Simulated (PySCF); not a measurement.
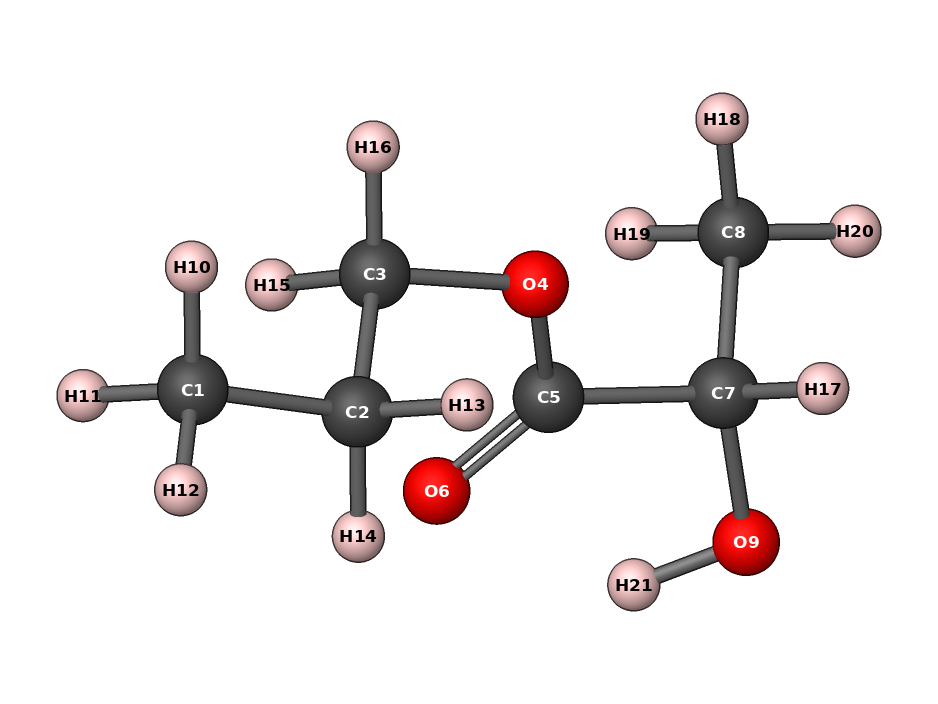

The questions are on isotropic NMR shieldings of the H atoms. Computed geometry: GFN2-xTB optimisation. No frequency run is at hand to confirm it as a minimum. Properties computed with GIAO PBE0/pcSseg-1 NMR shielding, non-relativistic, gas phase (PySCF 2.14.0).

Which H atom is the most shielded (lowest chemical shift)?

Answer. H10 (30.97 ppm).

Which H atom is the least shielded (highest chemical shift)?

Answer. H15 (26.98 ppm).

How wide is the range of H shifts?

Answer. 3.99 ppm.

List the isotropic NMR shieldings of the H atoms.

```
atom  σ (ppm)
 H10    30.97
 H11    30.87
 H12    30.44
 H13    30.23
 H14    29.59
 H15    26.98
 H16    27.95
 H17    27.45
 H18    30.49
 H19    30.69
 H20    30.02
 H21    29.16
```

The PBE0/pcSseg-1 NMR shielding run behind this (21 atoms in its input) took 48 s (wall time) on one thread of Arm Neoverse V1, with a peak memory of 1.1 GiB. The host was shared, so the time is rough.
